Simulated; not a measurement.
## λ, α²F and ρ(T) of SrGeB in the AlB2 type

Wanted: the electron–phonon coupling λ, α²F(ω) and the phonon-limited resistivity of SrGeB in the AlB2 type, on meshes from cheap to dear.

Program: an electronic-structure code. Level of theory: DFT PBE, scalar-relativistic, plane waves, PAW; PAW set soft_1. Results are calculated unless marked as measured.

The structure was built from a prototype and need not be the compound's stable phase.

## (1) The starting structure

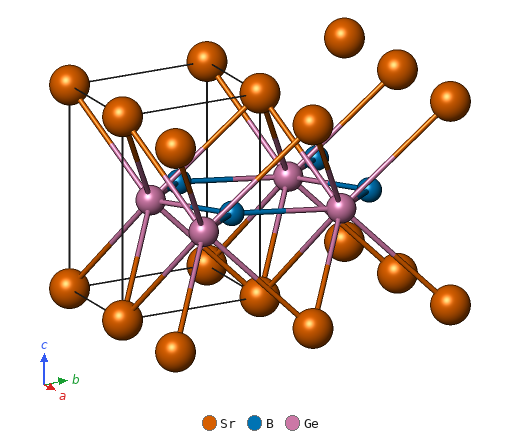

Start, viewed slightly off an axis; strontium orange, boron blue, germanium pink. 2×2×1 cells are drawn. Bonds to atoms that aren't drawn are left out. Some periodic images of atoms are drawn too.

## (2) Rough relaxation

The start is far from rest, so a relaxation with loose thresholds does the first part.

Input file input.yaml:

```yaml
crystal:
  lattice:
    - [4.55237, 0.0, 0.0]
    - [-2.27618, 3.94246, 0.0]
    - [0.0, 0.0, 4.77998]
  atoms:
    - { symbol: Sr, position: [0.0, 0.0, 0.0] }
    - { symbol: B, position: [0.33333333, 0.66666667, 0.5] }
    - { symbol: Ge, position: [0.66666667, 0.33333333, 0.5] }
kpoints:
  mp_grid: { grid: [6, 6, 4] }
hamiltonian:
  xc: pbe
  pseudopotentials: { kind: paw, paw: { folder: soft_1 } }
scf:
  occupations: { method: gaussian, width: 0.1 }
output:
  forces: true
  stress: true
  eigenvalues: true
relax:
  adjacent_minimum: "off"
  f_tol: 0.05
  max_steps: 80
  cell: { stress_tol: 0.5 }
```

Launch:

```console
> dft run input.yaml --threads 4 --pin off --max-ram 12288MiB --backend cpu --events-out ev --progress --plain --runs-dir out
```

Numbers of over 12 decimals in the logs are rounded to 6 here.

Log:

```text
The last accepted step is kept in <dir> (removed where the run ends without a failure and the disk answers)
Engine: dft, aarch64-unknown-linux-gnu
Pseudopotentials: kind: paw
Pseudopotential: Sr, paw, valence charge 10, recommended cutoff 420 eV (normal), soft_1/Sr.paw
Pseudopotential: B, paw, valence charge 3, recommended cutoff 420 eV (normal), soft_1/B.paw
Pseudopotential: Ge, paw, valence charge 14, recommended cutoff 420 eV (normal), soft_1/Ge.paw
Functional definition: PBE
  parameter kappa = 0.804
  parameter beta = 0.066725
  exchange = pbe_x(kappa = kappa, mu = beta*pi^2/3)
  correlation = pbe_c(beta = beta)
Crystal: 3 atoms, lattice volume = 85.789 Å³
Basis set: ecut = 420 eV, 1665 PW (Γ), exchange–correlation on 64×64×64 points (8 copies of the dense FFT grid, shifted against one another)
Bands: 18, of which v1, the nominal top of the filled ones, is band 14 counted from 1 (13 counted from 0)
Symmetry: 12 space group operations
Space group: P-6m2 (ITA 187), of the structure as read, at distance tolerance 4.4e-5 Å
k-points: 21 of 144 (time reversal used)
Non-local potential: Sr, projectors of the file, l = 0: 3, l = 1: 2, l = 2: 2
Non-local potential: B, projectors of the file, l = 0: 2, l = 1: 2, l = 2: 1
Non-local potential: Ge, projectors of the file, l = 0: 2, l = 1: 2, l = 2: 3, l = 3: 1
PAW form: soft (Blöchl's): semilocal exchange-correlation on the pseudo side does not see the compensation charge
PAW one-centre angular grid: Sr, 110 points (default); XC on 64 Gauss nodes
PAW one-centre angular grid: B, 110 points (default); XC on 64 Gauss nodes
PAW one-centre angular grid: Ge, 590 points (default); XC on 64 Gauss nodes
Initial density: superposition of atomic densities (chi_scale 0.1, normalization cell, long waves kept (reshape's long-wave potential 0.00 eV rms))
Initial wavefunctions: pseudopotential atomic-orbital guess
Functional: x = pbe(κ = 0.804, μ = 0.219515), c = pbe(β = 0.066725)
SCF iter   1: F=—  HF=-7994.200394 eV  |F-HF|=—  |Δ(HF+E_count)|=         —  Δρ=3.24e-2  dr2=1.85e0  ethr=3.10e-3  ⟨swp⟩=8.5  Hψ=2442  notcnv=0
preconditioner: auto → Kerker (q_TF=auto, 2.250 Å⁻¹)  [metal: Δε(μ)=0.055 eV  Ē_g=5.892 eV  σ=0.100 eV  W_gap=0.30  n_scr=20 (ndim 8)  ℏωp=12.0 eV  f_vac=0.000  D(μ)=3.31/eV (n_scr^D=22)]
SCF iter   2: F=—  HF=-7993.753033 eV  |F-HF|=—  |Δ(HF+E_count)|=   4.47e-1  Δρ=1.67e-2  dr2=4.65e-1  ethr=3.10e-3  ⟨swp⟩=2.4  Hψ=913  notcnv=0  defer=3
SCF iter   3: F=—  HF=-7993.621892 eV  |F-HF|=—  |Δ(HF+E_count)|=   1.31e-1  Δρ=6.64e-3  dr2=5.42e-2  ethr=1.72e-3  ⟨swp⟩=2.8  Hψ=784  notcnv=0  defer=3
SCF iter   4: F=—  HF=-7993.607394 eV  |F-HF|=—  |Δ(HF+E_count)|=   1.45e-2  Δρ=2.60e-3  dr2=7.54e-3  ethr=2.01e-4  ⟨swp⟩=2.2  Hψ=750  notcnv=0  defer=3
SCF iter   5: F=—  HF=-7993.608707 eV  |F-HF|=—  |Δ(HF+E_count)|=   1.31e-3  Δρ=8.76e-4  dr2=9.40e-4  ethr=2.79e-5  ⟨swp⟩=2.9  Hψ=673  notcnv=0  defer=3
SCF iter   6: F=—  HF=-7993.608991 eV  |F-HF|=—  |Δ(HF+E_count)|=   2.84e-4  Δρ=2.74e-4  dr2=1.13e-4  ethr=3.48e-6  ⟨swp⟩=2.1  Hψ=671  notcnv=0  defer=3
SCF iter   7: F=—  HF=-7993.609045 eV  |F-HF|=—  |Δ(HF+E_count)|=   5.36e-5  Δρ=9.36e-5  dr2=1.49e-5  ethr=4.19e-7  ⟨swp⟩=2.3  Hψ=530  notcnv=0  defer=3
SCF iter   8: F=—  HF=-7993.609089 eV  |F-HF|=—  |Δ(HF+E_count)|=   4.38e-5  Δρ=2.29e-5  dr2=5.38e-7  ethr=5.52e-8  ⟨swp⟩=2.1  Hψ=505  notcnv=0  defer=3
SCF iter   9: F=-7993.609089 eV  HF=-7993.609089 eV  |F-HF|=3.01e-9  |Δ(HF+E_count)|=   2.24e-7  Δρ=6.60e-6  dr2=6.04e-8  ethr=3.70e-10  ⟨swp⟩=8.0  Hψ=2073  notcnv=0
SCF 1 converged in 9 iterations: F = -7993.609089 eV  dr2 = 6.04e-8
  greatest PAW one-centre occupation: 0.998 electrons in one spin orbital (limit 2), on the Ge atom at site 2 (counted from 0), in its partial waves of l = 2
relax step   1: F+E_penalty+E_count = -7993.60908907 eV  Δ(F+E_penalty+E_count) = +0.000e0 eV  max|allowed force component| = 7.247e-17 eV/Å  Δτ_max = 0.0000 Å  P = -10.744 GPa  Ω = 85.789 Å³  (9 SCF iters, dr2 threshold 1.00e-7 eV, accepted)
Crystal: 3 atoms, lattice volume = 76.335 Å³
Basis set: ecut = 420 eV, 1497 PW (Γ), exchange–correlation on 64×64×64 points (8 copies of the dense FFT grid, shifted against one another)
Initial density: handed on by an earlier stage of this run
Initial wavefunctions: those handed on with the density
iter 1 solved again at ethr=3.91e-4 eV; its pass at ethr=3.10e-3 eV (dr2=1.05e-1 eV) is discarded
SCF iter   1: F=—  HF=-7994.401510 eV  |F-HF|=—  |Δ(HF+E_count)|=         —  Δρ=7.70e-3  dr2=1.06e-1  ethr=3.91e-4  ⟨swp⟩=1.0  Hψ=2627  notcnv=0
preconditioner: auto → Resta (q_TF=auto, 2.294 Å⁻¹)  ε∞=4.7  [insulator: Δε(μ)=0.148 eV  Ē_g=6.658 eV  σ=0.100 eV  W_gap=0.71  n_scr=20 (ndim 8)  ℏωp=12.8 eV  f_vac=0.000  D(μ)=1.52/eV (n_scr^D=8)  ε∞_Penn≈4.7]
SCF iter   2: F=—  HF=-7994.375902 eV  |F-HF|=—  |Δ(HF+E_count)|=   2.56e-2  Δρ=3.68e-3  dr2=2.29e-2  ethr=3.91e-4  ⟨swp⟩=2.1  Hψ=523  notcnv=0
SCF iter   3: F=—  HF=-7994.370124 eV  |F-HF|=—  |Δ(HF+E_count)|=   5.78e-3  Δρ=1.08e-3  dr2=1.58e-3  ethr=8.49e-5  ⟨swp⟩=2.7  Hψ=641  notcnv=0
SCF iter   4: F=—  HF=-7994.369652 eV  |F-HF|=—  |Δ(HF+E_count)|=   4.72e-4  Δρ=4.27e-4  dr2=2.09e-4  ethr=5.86e-6  ⟨swp⟩=2.0  Hψ=657  notcnv=0
SCF iter   5: F=—  HF=-7994.369690 eV  |F-HF|=—  |Δ(HF+E_count)|=   3.74e-5  Δρ=1.34e-4  dr2=2.50e-5  ethr=7.72e-7  ⟨swp⟩=2.2  Hψ=545  notcnv=0
SCF iter   6: F=—  HF=-7994.369694 eV  |F-HF|=—  |Δ(HF+E_count)|=   3.84e-6  Δρ=3.53e-5  dr2=1.33e-6  ethr=9.26e-8  ⟨swp⟩=2.0  Hψ=642  notcnv=0
SCF iter   7: F=-7994.369694 eV  HF=-7994.369694 eV  |F-HF|=1.63e-9  |Δ(HF+E_count)|=   9.61e-7  Δρ=1.10e-5  dr2=9.31e-8  ethr=1.11e-9  ⟨swp⟩=7.6  Hψ=2096  notcnv=0
SCF 2 converged in 7 iterations: F = -7994.369694 eV  dr2 = 9.31e-8
relax step   2: F+E_penalty+E_count = -7994.36969449 eV  Δ(F+E_penalty+E_count) = -7.606e-1 eV  max|allowed force component| = 2.413e-16 eV/Å  Δτ_max = 0.0000 Å  P = -11.218 GPa  Ω = 76.335 Å³  energy of the carried Pulay correction = +1.111e-3 eV  (7 SCF iters, dr2 threshold 3.00e-7 eV, accepted)
Crystal: 3 atoms, lattice volume = 68.002 Å³
Basis set: ecut = 420 eV, 1299 PW (Γ), exchange–correlation on 64×64×64 points (8 copies of the dense FFT grid, shifted against one another)
iter 1 solved again at ethr=2.17e-4 eV; its pass at ethr=3.10e-3 eV (dr2=5.85e-2 eV) is discarded
SCF iter   1: F=—  HF=-7995.065506 eV  |F-HF|=—  |Δ(HF+E_count)|=         —  Δρ=7.09e-3  dr2=5.95e-2  ethr=2.17e-4  ⟨swp⟩=1.6  Hψ=2664  notcnv=0
preconditioner: auto → Resta (q_TF=auto, 2.339 Å⁻¹)  ε∞=4.5  [insulator: Δε(μ)=0.124 eV  Ē_g=7.225 eV  σ=0.100 eV  W_gap=0.61  n_scr=20 (ndim 8)  ℏωp=13.5 eV  f_vac=0.000  D(μ)=1.07/eV (n_scr^D=2)  ε∞_Penn≈4.5]
SCF iter   2: F=—  HF=-7995.051655 eV  |F-HF|=—  |Δ(HF+E_count)|=   1.39e-2  Δρ=2.93e-3  dr2=7.06e-3  ethr=2.17e-4  ⟨swp⟩=2.0  Hψ=523  notcnv=0
SCF iter   3: F=—  HF=-7995.050440 eV  |F-HF|=—  |Δ(HF+E_count)|=   1.21e-3  Δρ=1.27e-3  dr2=1.47e-3  ethr=2.62e-5  ⟨swp⟩=2.0  Hψ=626  notcnv=0
SCF iter   4: F=—  HF=-7995.050321 eV  |F-HF|=—  |Δ(HF+E_count)|=   1.19e-4  Δρ=4.77e-4  dr2=2.10e-4  ethr=5.45e-6  ⟨swp⟩=2.0  Hψ=641  notcnv=0
SCF iter   5: F=—  HF=-7995.050345 eV  |F-HF|=—  |Δ(HF+E_count)|=   2.34e-5  Δρ=1.53e-4  dr2=2.61e-5  ethr=7.77e-7  ⟨swp⟩=2.1  Hψ=569  notcnv=0
SCF iter   6: F=—  HF=-7995.050353 eV  |F-HF|=—  |Δ(HF+E_count)|=   8.16e-6  Δρ=3.19e-5  dr2=5.57e-7  ethr=9.67e-8  ⟨swp⟩=2.0  Hψ=484  notcnv=0
SCF iter   7: F=-7995.050353 eV  HF=-7995.050353 eV  |F-HF|=3.82e-8  |Δ(HF+E_count)|=   6.28e-7  Δρ=6.10e-6  dr2=2.50e-8  ethr=1.11e-9  ⟨swp⟩=7.0  Hψ=1970  notcnv=0
SCF 3 converged in 7 iterations: F = -7995.050353 eV  dr2 = 2.50e-8
relax step   3: F+E_penalty+E_count = -7995.05035345 eV  Δ(F+E_penalty+E_count) = -6.807e-1 eV  max|allowed force component| = 2.421e-16 eV/Å  Δτ_max = 0.0000 Å  P = -9.277 GPa  Ω = 68.002 Å³  energy of the carried Pulay correction = +2.206e-3 eV  (7 SCF iters, dr2 threshold 3.00e-7 eV, accepted)
[...]
relax step   4: F+E_penalty+E_count = -7995.52159465 eV  Δ(F+E_penalty+E_count) = -4.712e-1 eV  max|allowed force component| = 1.345e-16 eV/Å  Δτ_max = 0.0000 Å  P = -5.277 GPa  Ω = 60.468 Å³  energy of the carried Pulay correction = +3.303e-3 eV  (7 SCF iters, dr2 threshold 3.00e-7 eV, accepted)
[...]
relax step   5: F+E_penalty+E_count = -7995.64522458 eV  Δ(F+E_penalty+E_count) = -1.236e-1 eV  max|allowed force component| = 8.018e-17 eV/Å  Δτ_max = 0.0000 Å  P = +3.166 GPa  Ω = 54.569 Å³  energy of the carried Pulay correction = +4.252e-3 eV  (7 SCF iters, dr2 threshold 3.00e-7 eV, accepted)
[...]
relax step   6: F+E_penalty+E_count = -7995.66423597 eV  Δ(F+E_penalty+E_count) = -1.901e-2 eV  max|allowed force component| = 1.049e-16 eV/Å  Δτ_max = 0.0000 Å  P = -0.553 GPa  Ω = 56.997 Å³  energy of the carried Pulay correction = +3.858e-3 eV  (6 SCF iters, dr2 threshold 3.00e-7 eV, accepted)
[...]
relax step   7: F+E_penalty+E_count = -7995.66507669 eV  Δ(F+E_penalty+E_count) = -8.407e-4 eV  max|allowed force component| = 2.282e-16 eV/Å  Δτ_max = 0.0000 Å  P = -0.035 GPa  Ω = 56.650 Å³  energy of the carried Pulay correction = +3.914e-3 eV  (5 SCF iters, dr2 threshold 3.00e-7 eV, accepted)
Basis set: ecut = 420 eV, 1107 PW (Γ), exchange–correlation on 50×50×64 points (8 copies of the dense FFT grid, shifted against one another)
Initial wavefunctions: pseudopotential atomic-orbital guess (no wavefunctions were taken with the density)
iter 1 solved again at ethr=3.38e-6 eV; its pass at ethr=3.10e-3 eV (dr2=9.13e-4 eV) is discarded
SCF iter   1: F=—  HF=-7995.663487 eV  |F-HF|=—  |Δ(HF+E_count)|=         —  Δρ=1.18e-4  dr2=1.01e-6  ethr=3.38e-6  ⟨swp⟩=3.6  Hψ=3358  notcnv=0
eigensolver tolerance schedule: the retry pair's looser diagonalisation over-reported the residual by 899.44 of it (diagonalisation noise at 53.62 of the residual, at the tolerance the schedule requests for it); recorded, not acted on — ethr = c·dr2/N_el stays at c = 1.0e-1
preconditioner: auto → Kerker (q_TF=auto, 2.411 Å⁻¹)  [metal: Δε(μ)=0.093 eV  Ē_g=18.949 eV  σ=0.100 eV  W_gap=0.47  n_scr=20 (ndim 8)  ℏωp=24.7 eV  f_vac=0.000  D(μ)=1.46/eV (n_scr^D=8)]
SCF iter   2: F=—  HF=-7995.663533 eV  |F-HF|=—  |Δ(HF+E_count)|=   4.60e-5  Δρ=7.25e-5  dr2=7.12e-7  ethr=3.75e-9  ⟨swp⟩=2.7  Hψ=740  notcnv=0
SCF iter   3: F=—  HF=-7995.663535 eV  |F-HF|=—  |Δ(HF+E_count)|=   1.94e-6  Δρ=2.72e-5  dr2=1.20e-7  ethr=2.64e-9  ⟨swp⟩=2.5  Hψ=563  notcnv=0
SCF iter   4: F=—  HF=-7995.663535 eV  |F-HF|=—  |Δ(HF+E_count)|=   2.25e-7  Δρ=3.49e-6  dr2=7.20e-9  ethr=4.44e-10  ⟨swp⟩=2.0  Hψ=642  notcnv=0
SCF iter   5: F=-7995.663536 eV  HF=-7995.663536 eV  |F-HF|=2.71e-10  |Δ(HF+E_count)|=   4.55e-9  Δρ=9.67e-7  dr2=1.01e-9  ethr=1.11e-11  ⟨swp⟩=6.3  Hψ=1748  notcnv=0
SCF 8 converged in 5 iterations: F = -7995.663536 eV  dr2 = 1.01e-9
relax step   8: F+E_penalty+E_count = -7995.66353550 eV  Δ(F+E_penalty+E_count) = +1.541e-3 eV  max|allowed force component| = 2.190e-16 eV/Å  Δτ_max = 0.0000 Å  P = -0.050 GPa  Ω = 56.650 Å³  stress off target by 5.20e-2 GPa  SCF on the basis re-selected at this cell (its energy is not comparable with the rows above)  (5 SCF iters)
basis re-selected at this cell: Δ(F+E_penalty+E_count) = +1.541e-3 eV, ΔP = -0.015 GPa vs the last step (what re-selecting the basis moved, of the pressure what is left beyond the Pulay correction that the steps carried, after the strain that the cell walked since its last selection, with what the two solves' SCF thresholds leave and, on support functions, any second-order correction that the steps lacked; it is no measure of the basis error at this ecutwfc). The dense FFT grid was sized anew with the basis: this SCF ran on 25×25×32 points, the steps before it on 32×32×32, so part of this shift can come from that change (see relax.cell in the input reference). [rest of the remark cut]
SCF converged after 5 iterations
Free energy (F): -7995.663536 eV
Harris-Foulkes:  -7995.663536 eV  (|F-HF|=2.71e-10)
Internal energy: -7995.656225 eV  (E = F + TS)
E sigma→0 (E₀):  -7995.659880 eV
Entropy (-TS):   -0.007311 eV (-2.437 meV/atom)
Fermi energy:    10.169146 eV
--- Per-component energies (eV) ---
  E_band       = -184.986685
  E_kinetic    = 373.850164
  E_local      = -2866.133330  (includes V_loc(G=0)·N_el)
  E_nonlocal   = 459.757427
  E_hartree    = 1222.938248
  E_xc         = -279.696534
  E_vxc        = -259.462180  (∫ρ·V_xc dr)
  E_paw        = -4783.064691  (= ΣΔE_a)
  E_vpaw       = -338.875171  (= ΣTr[D̂ρ^β])
  E_aug_tail   = 0.000001  (compensation charges beyond the density's cutoff)
  E_ewald      = -2123.307510
  E_smearing   = -0.007311  (= −TS)
  E_closure    = 0.000000  (closes the sum)
  Σ components = -7995.663536   (vs F -7995.663536, Δ=0.00e0)
--- Forces (eV/Å), atoms counted from 1 ---
  atom   1  Sr    -0.00000000     0.00000000    -0.00000000
  atom   2  B     -0.00000000     0.00000000    -0.00000000
  atom   3  Ge     0.00000000    -0.00000000     0.00000000
  max |Σ_I F_I| component: 2.41e-16 eV/Å
--- Stress (GPa, compression-positive) ---
       -0.052000      -0.000000      -0.000000
       -0.000000      -0.052000       0.000000
       -0.000000       0.000000      -0.046157
  P = ⅓ Tr σ = -0.0501 GPa (-0.501 kbar)
--- Band table (eV; the first three rows and the last of 21) ---
  k-point 0: bands = [... 10 lower, 7.5287, 9.0115, 9.0115, 9.5466, 11.8381, 14.0160, 14.0160, 14.9697]
  k-point 1: bands = [... 10 lower, 6.1893, 9.1385, 9.1385, 11.0177, 11.9971, 13.2332, 13.2332, 14.0984]
  k-point 2: bands = [... 10 lower, 5.2905, 9.2818, 9.2818, 12.1484, 12.2294, 12.7868, 12.7868, 13.5233]
  k-point 20: bands = [... 10 lower, 2.7968, 5.8169, 8.9159, 9.2229, 13.8825, 15.1683, 15.2346, 15.7291]
--- Relaxed structure (7 steps of the walk, 7 accepted, 1 SCFs on fresh bases) ---
  F+E_penalty+E_count = -7995.66353550 eV   max|allowed force component| = 2.190e-16 eV/Å   (the final SCF, on the basis selected at the relaxed cell)
  cell:  # Å, volume = 56.6498 Å³
    - [3.711739, -2.3536921829509497e-6, -1.6117884176333793e-17]
    - [-1.855867, 3.214461, 8.058933236788015e-18]
    - [-1.6923765605932353e-17, 0, 4.748023]
  atoms:
    - { symbol: Sr, position: [0, 0, 0] }
    - { symbol: B, position: [0.333333, 0.666667, 0.5] }
    - { symbol: Ge, position: [0.666667, 0.333333, 0.5] }
```

Run time: 9.2 s. Hardware: 4 threads of Arm Neoverse V1, shared host; peak memory 0.47 GiB; 33 s of CPU time.

The steps of the relaxation:

| step | energy less that of the first step (eV) | largest force component (eV/Å) | pressure (GPa) | volume (Å³) |
| --- | --- | --- | --- | --- |
| 1 | 0.0000 | 0.0000 | -10.74 | 85.79 |
| 2 | -0.7606 | 0.0000 | -11.22 | 76.33 |
| 3 | -1.4413 | 0.0000 | -9.28 | 68.00 |
| 4 | -1.9125 | 0.0000 | -5.28 | 60.47 |
| 5 | -2.0361 | 0.0000 | 3.17 | 54.57 |
| 6 | -2.0551 | 0.0000 | -0.55 | 57.00 |
| 7 | -2.0560 | 0.0000 | -0.03 | 56.65 |
| 8* | -2.0544 | 0.0000 | -0.05 | 56.65 |

Relaxation steps marked * repeat the geometry before them on a plane-wave basis chosen anew for their cell, so energy and pressure can jump there.

Forces are held to the 12 operations that the run works with; a distortion that breaks them can't arise in this run.

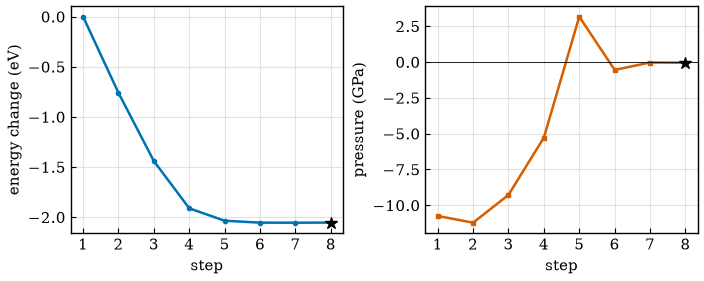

Energy and pressure along the relaxation. Stars mark steps on a basis chosen anew.

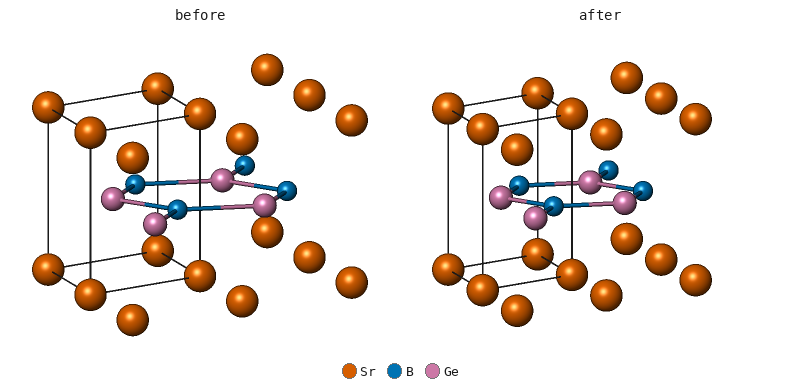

The structure before and after the relaxation, drawn at the same scale.

| cell as run | before | after | change |
| --- | --- | --- | --- |
| a (Å) | 4.552 | 3.712 | -18.5 % |
| b (Å) | 4.552 | 3.712 | -18.5 % |
| c (Å) | 4.780 | 4.748 | -0.7 % |
| volume (Å³/atom) | 28.60 | 18.88 | -34.0 % |

The relaxed structure:

```xyz
3
Lattice="3.7117 0.0000 0.0000 -1.8559 3.2145 0.0000 0.0000 0.0000 4.7480" Properties=species:S:1:pos:R:3 pbc="T T T"
Sr    0.0000    0.0000    0.0000
B     0.0000    2.1430    2.3740
Ge    1.8559    1.0715    2.3740
```

Numbers from this step:

* pressure: -0.05005 GPa
* volume per atom: 18.88 Å³/atom
* metallic on mesh: yes
* gap on the k-mesh: 0 eV

The largest force is now zero by symmetry and the largest stress component 0.052 GPa.

## (3) Relaxation

Lattice constant and positions set the bands and the force constants, so the cell is relaxed first.

input.yaml, the sections that differ from step 2:

```yaml
crystal:
  lattice:
    - [3.7117387112, -2.3537e-06, 0.0]
    - [-1.8558673172, 3.214461193, 0.0]
    - [0.0, 0.0, 4.7480229224]
  atoms:
    - { symbol: Sr, position: [0.0, 0.0, 0.0] }
    - { symbol: B, position: [0.3333333333, 0.6666666667, 0.5] }
    - { symbol: Ge, position: [0.6666666667, 0.3333333333, 0.5] }
kpoints:
  mp_grid: { grid: [9, 9, 6] }
relax:
  adjacent_minimum: "off"
  f_tol: 0.005
  max_steps: 80
  cell: { stress_tol: 0.05 }
# hamiltonian, scf, output: as in step 2
```

Log:

```text
[the first part of the log is left out]
  E_vxc        = -259.592486  (∫ρ·V_xc dr)
  E_paw        = -4783.029988  (= ΣΔE_a)
  E_vpaw       = -338.823256  (= ΣTr[D̂ρ^β])
  E_aug_tail   = 0.000001  (compensation charges beyond the density's cutoff)
  E_ewald      = -2126.273023
  E_smearing   = -0.005593  (= −TS)
  E_closure    = -0.000000  (closes the sum)
  Σ components = -7995.661861   (vs F -7995.661861, Δ=0.00e0)
[...]
--- Stress (GPa, compression-positive) ---
        0.033351       0.000000      -0.000000
        0.000000       0.033351       0.000000
       -0.000000       0.000000      -0.005727
  P = ⅓ Tr σ = 0.0203 GPa (0.203 kbar)
--- Band table (eV; the first three rows and the last of 48) ---
[...]
--- Relaxed structure (3 steps of the walk, 3 accepted, 1 SCFs on fresh bases) ---
[...]
cell:  # Å, volume = 56.4600 Å³
    - [3.714201, -2.35528248714962e-6, 2.752269907991507e-19]
    - [-1.857099, 3.216594, -1.376133442526902e-19]
    - [3.520679020929223e-19, 0, 4.725846]
  atoms:
    - { symbol: Sr, position: [0, 0, 0] }
    - { symbol: B, position: [0.333333, 0.666667, 0.500000] }
    - { symbol: Ge, position: [0.666667, 0.333333, 0.500000] }
```

The job ended after 6.6 s (4 threads; peak memory 0.48 GiB).

The steps of the relaxation:

| step | energy less that of the first step (eV) | largest force component (eV/Å) | pressure (GPa) | volume (Å³) |
| --- | --- | --- | --- | --- |
| 1 | 0.0000 | 0.0000 | -0.16 | 56.65 |
| 2 | -0.0004 | 0.0000 | 0.23 | 56.28 |
| 3 | -0.0006 | 0.0000 | 0.02 | 56.46 |
| 4 | -0.0005 | 0.0000 | 0.02 | 56.46 |

The log counts 1 steps on a newly chosen plane-wave basis, not all of them marked here; energy and pressure can jump at such steps.

| conventional cell, symmetrised | before | after | change |
| --- | --- | --- | --- |
| a (Å) | 3.712 | 3.714 | +0.1 % |
| b (Å) | 3.712 | 3.714 | +0.1 % |
| c (Å) | 4.748 | 4.726 | -0.5 % |
| volume (Å³/atom) | 18.88 | 18.82 | -0.3 % |

Final coordinates:

```
Sr B Ge
1.0
     3.71420    0.00000    0.00000
    -1.85710    3.21659    0.00000
     0.00000    0.00000    4.72585
Sr B Ge
1 1 1
Direct
  0.00000 0.00000 0.00000
  0.33333 0.66667 0.50000
  0.66667 0.33333 0.50000
```

This step gave:

- pressure: 0.02033 GPa
- volume per atom: 18.82 Å³/atom

The largest force is now zero by symmetry and the largest stress component 0.033 GPa.

(Continued in part 2 of 3.)

[Logs are printed without paths, hosts, clocks, repeated set-up lines and the standing remarks that a program may print on its own settings, such as how far it seeks lower states.]

[Hosts, paths, dates, database ids (printed as entryN), source tags and the programs' standing remarks are cut or masked in the printed files.]
